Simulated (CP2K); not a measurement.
**CH3BCl (SMILES C[B]Cl): UPBE/TZV2P-MOLOPT-PBE-GTH (core potential)**

What is the vertical ionisation energy of CH3BCl at UPBE/TZV2P-MOLOPT-PBE-GTH (core potential)? 

Program for the calculation: CP2K 2026.2.

1 further run of the same task is left out (set aside as unsound or not needed).

## Step 1: The molecule

CH3BCl: 6 atoms, total charge 0, spin state doublet. SMILES: `C[B]Cl`. The coordinates come from a PBE0-D4/def2-TZVP relaxation.

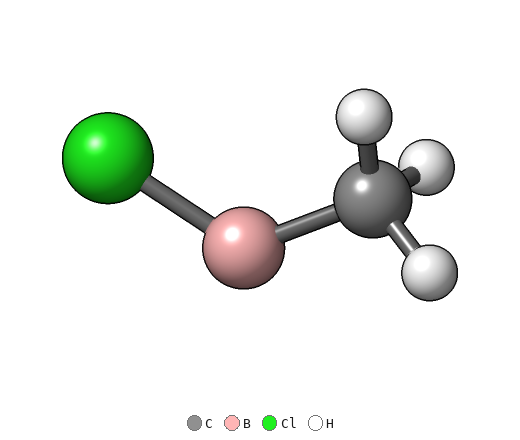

Viewed from a chosen angle; carbon grey, boron pink, chlorine green, hydrogen white.

## Step 2: The energy at UPBE/TZV2P-MOLOPT-PBE-GTH (core potential)

Input file molecule.xyz:

```xyz
6

C     -0.289900     0.325200    -0.312400
B      0.195300    -1.059500     0.167700
Cl     1.467800    -1.355700     1.297800
H     -1.073500     0.641700     0.390700
H      0.494200     1.088800    -0.289700
H     -0.752000     0.295400    -1.300400
```

Input file mol.inp:

```
&GLOBAL
  PROJECT_NAME mol
  RUN_TYPE ENERGY
  PRINT_LEVEL MEDIUM
&END GLOBAL

&FORCE_EVAL
  METHOD QUICKSTEP
  &DFT
    BASIS_SET_FILE_NAME BASIS_MOLOPT_UZH
    POTENTIAL_FILE_NAME POTENTIAL_UZH
    CHARGE 0
    MULTIPLICITY 2
    LSD T
    ! Quickstep
    &QS
      METHOD GPW
      EPS_DEFAULT 1.0E-10
    &END QS
    ! plane-wave cutoff in Ry
    &MGRID
      CUTOFF 400
      REL_CUTOFF 50
      NGRIDS 4
    &END MGRID
    &POISSON
      PERIODIC NONE
      POISSON_SOLVER MULTIPOLE
    &END POISSON
    &SCF
      SCF_GUESS ATOMIC
      EPS_SCF 1.0E-05
      MAX_SCF 40
      &OT ON
        MINIMIZER DIIS
        PRECONDITIONER FULL_ALL
      &END OT
      &OUTER_SCF
        EPS_SCF 1.0E-05
        MAX_SCF 2
      &END OUTER_SCF
    &END SCF
    &XC
      &XC_FUNCTIONAL PBE
      &END XC_FUNCTIONAL
    &END XC
    ! extra output
    &PRINT
      &MOMENTS
        PERIODIC F
        REFERENCE COM
        MAX_MOMENT 1
      &END MOMENTS
      &MO_CUBES
        NLUMO 2
        NHOMO -1
        WRITE_CUBE F
      &END MO_CUBES
      &HIRSHFELD OFF
      &END HIRSHFELD
    &END PRINT
  &END DFT
  ! atoms, cell and kinds
  &SUBSYS
    &CELL
      ABC [angstrom] 9.5 9.4 9.6
      PERIODIC NONE
    &END CELL
    &TOPOLOGY
      COORD_FILE_NAME molecule.xyz
      COORD_FILE_FORMAT XYZ
      &CENTER_COORDINATES
      &END CENTER_COORDINATES
    &END TOPOLOGY
    &KIND C
      BASIS_SET TZV2P-MOLOPT-PBE-GTH-q4
      POTENTIAL GTH-PBE-q4
    &END KIND
    &KIND B
      BASIS_SET TZV2P-MOLOPT-PBE-GTH-q3
      POTENTIAL GTH-PBE-q3
    &END KIND
    &KIND Cl
      BASIS_SET TZV2P-MOLOPT-PBE-GTH-q7
      POTENTIAL GTH-PBE-q7
    &END KIND
    &KIND H
      BASIS_SET TZV2P-MOLOPT-PBE-GTH-q1
      POTENTIAL GTH-PBE-q1
    &END KIND
  &END SUBSYS
&END FORCE_EVAL
```

Launch:

```
$ OMP_NUM_THREADS=1 cp2k.psmp mol.inp > mol.out
```

Standard output (excerpt; [...] marks lines left out):

```text
CP2K| version string:                                       CP2K version 2026.2
[...]
 GLOBAL| Method name                                                        CP2K
[...]
 GLOBAL| Run type                                                         ENERGY
[...]
 DFT| Spin unrestricted (spin-polarized) Kohn-Sham calculation               UKS
 DFT| Multiplicity                                                             2
[...]
 DFT| Charge                                                                   0
[...]
 FUNCTIONAL| PBE:
 QS| Method:                                                                 GPW
[...]
 QS| Density cutoff [a.u.]:                                                200.0
[...]
 QS| Relative density cutoff [a.u.]:                                        25.0
[...]
                             - Atoms:                                          6
[...]
                             - Spherical basis functions:                    129
[...]
 Number of electrons:                                                          9
[...]
     1 OT DIIS     0.15E+00    3.9     0.06698720       -23.9032759276 -2.39E+01
[...]
    16 OT DIIS     0.15E+00    4.2     0.00000672       -25.2403171187 -1.09E-07
  *** SCF run converged in    16 steps ***
[...]
  Overlap energy of the core charge distribution:               0.00000126818378
  Self energy of the core charge distribution:                -57.30670519272790
  Core Hamiltonian energy:                                     15.34496002974728
  Hartree energy:                                              23.46829752017872
  Exchange-correlation energy:                                 -6.74687074407623
  Total energy:                                               -25.24031711869436
[...]
                     Mulliken Population Analysis
 #  Atom  Element  Kind  Atomic population (alpha,beta) Net charge  Spin moment
       1     C        1         1.994896     1.980816     0.024288     0.014081
       2     B        2         1.821098     0.909885     0.269018     0.911213
       3     Cl       3         3.662631     3.618858    -0.281489     0.043773
       4     H        4         0.501802     0.502786    -0.004588    -0.000984
       5     H        4         0.522447     0.485906    -0.008353     0.036541
       6     H        4         0.497125     0.501750     0.001125    -0.004624
 # Total charge and spin        9.000000     8.000000    -0.000000     1.000000
[...]
  Dipole moment [Debye]
    X= -0.4253194E+00 Y=  0.1315438E+01 Z= -0.3390324E+00  Total=      1.4234524
[...]
 WARNING : did not converge in ot_eigensolver
 number of iterations          299  exceeded maximum
 current gradient / target gradient   3.8303071250459479E-004  /    1.0000000000000001E-005
[...]
 WARNING : did not converge in ot_eigensolver
 number of iterations          299  exceeded maximum
 current gradient / target gradient   8.4833754769998257E-005  /    1.0000000000000001E-005
[...]
 HOMO - LUMO gap [eV] :    6.085593
 ENERGY| Total FORCE_EVAL ( QS ) energy [hartree]            -25.240317118694357
[...]
```

It took 77 s on 1 thread of AMD EPYC, shared host; peak memory 0.97 GiB.

## Step 3: The singlet cation, same level

Input file qs.inp:

```
&FORCE_EVAL
 METHOD QUICKSTEP
 &DFT
  BASIS_SET_FILE_NAME BASIS_MOLOPT_UZH
  POTENTIAL_FILE_NAME POTENTIAL_UZH
  CHARGE 1
  MULTIPLICITY 1
  # Quickstep
  &QS
   METHOD GPW
   EPS_DEFAULT 1.0E-10
  &END
  &MGRID
   CUTOFF 400
   REL_CUTOFF 50
   NGRIDS 4
  &END
  # isolated system
  &POISSON
   PERIODIC NONE
   POISSON_SOLVER MULTIPOLE
  &END
  # SCF settings
  &SCF
   SCF_GUESS ATOMIC
   EPS_SCF 1.0E-06
   MAX_SCF 100
   ADDED_MOS 5
   &DIAGONALIZATION
    ALGORITHM STANDARD
   &END
   &MIXING
    METHOD PULAY_MIXING
    ALPHA 0.2
    NBUFFER 4
   &END
  &END
  # functional
  &XC
   &XC_FUNCTIONAL PBE
   &END
  &END
  &PRINT
   &MOMENTS
    PERIODIC F
    REFERENCE COM
    MAX_MOMENT 1
   &END
   &MO ON
    ENERGIES T
    OCCUPATION_NUMBERS T
    NDIGITS 6
    &EACH
     QS_SCF 0
    &END
    ADD_LAST NUMERIC
   &END
   &HIRSHFELD OFF
   &END
  &END
 &END
 # atoms, cell and kinds
 &SUBSYS
  # vacuum box
  &CELL
   ABC [angstrom] 9.5 9.4 9.6
   PERIODIC NONE
  &END
  &COORD
   C     -0.289900     0.325200    -0.312400
   B      0.195300    -1.059500     0.167700
   Cl     1.467800    -1.355700     1.297800
   H     -1.073500     0.641700     0.390700
   H      0.494200     1.088800    -0.289700
   H     -0.752000     0.295400    -1.300400
  &END
  &TOPOLOGY
   &CENTER_COORDINATES
   &END
  &END
  &KIND C
   BASIS_SET TZV2P-MOLOPT-PBE-GTH-q4
   POTENTIAL GTH-PBE-q4
  &END
  &KIND B
   BASIS_SET TZV2P-MOLOPT-PBE-GTH-q3
   POTENTIAL GTH-PBE-q3
  &END
  &KIND Cl
   BASIS_SET TZV2P-MOLOPT-PBE-GTH-q7
   POTENTIAL GTH-PBE-q7
  &END
  &KIND H
   BASIS_SET TZV2P-MOLOPT-PBE-GTH-q1
   POTENTIAL GTH-PBE-q1
  &END
 &END
&END

&GLOBAL
 PROJECT qs
 RUN_TYPE ENERGY
 PRINT_LEVEL MEDIUM
&END
```

Launch:

```
$ OMP_NUM_THREADS=1 cp2k.psmp qs.inp > qs.out
```

Standard output (excerpt; [...] marks lines left out):

```text
CP2K| version string:                                       CP2K version 2026.2
[...]
 GLOBAL| Method name                                                        CP2K
[...]
 GLOBAL| Run type                                                         ENERGY
[...]
 DFT| Spin restricted Kohn-Sham (RKS) calculation                            RKS
 DFT| Multiplicity                                                             1
[...]
 DFT| Charge                                                                   1
[...]
 FUNCTIONAL| PBE:
 QS| Method:                                                                 GPW
[...]
 QS| Density cutoff [a.u.]:                                                200.0
[...]
 QS| Relative density cutoff [a.u.]:                                        25.0
[...]
                             - Atoms:                                          6
[...]
                             - Spherical basis functions:                    129
[...]
 Number of electrons:                                                         16
[...]
     1 NoMix/Diag. 0.20E+00    2.5     1.04058742       -24.3159148789 -2.43E+01
[...]
    23 Pulay/Diag. 0.20E+00    2.6     0.00000073       -24.9474850219 -4.49E-06
  *** SCF run converged in    23 steps ***
[...]
  Overlap energy of the core charge distribution:               0.00000126818378
  Self energy of the core charge distribution:                -57.30670519272790
  Core Hamiltonian energy:                                     14.87536459850368
  Hartree energy:                                              23.89435054705321
  Exchange-correlation energy:                                 -6.41049624295908
  Total energy:                                               -24.94748502194631
[...]
  Dipole moment [Debye]
    X= -0.2402534E+01 Y=  0.9272099E+00 Z= -0.1986475E+01  Total=      3.2523790
 ENERGY| Total FORCE_EVAL ( QS ) energy [hartree]            -24.947485021946306
[...]
```

It took 67 s on 1 thread of AMD EPYC, shared host; peak memory 1 GiB.

## Step 4: Results

Level: UPBE/TZV2P-MOLOPT-PBE-GTH (core potential).

```
                                          quantity         value
                      doublet CH3BCl: total energy  -25.24032 Eh
                     doublet CH3BCl: dipole moment        1.42 D
doublet CH3BCl: HOMO energy (highest over α and β)      -4.43 eV
 doublet CH3BCl: LUMO energy (lowest over α and β)      -2.33 eV
                              doublet CH3BCl: ⟨S²⟩         0.753
                      singlet cation: total energy  -24.94749 Eh
                       singlet cation: HOMO energy     -15.02 eV
                       singlet cation: LUMO energy     -11.15 eV
                     singlet cation: HOMO–LUMO gap       3.87 eV
vertical ionisation energy (to the singlet cation)      7.968 eV
```

In words: The vertical ionisation energy comes to 7.97 eV (184 kcal/mol). Only the singlet of the ionised species was computed; a triplet could lie lower.
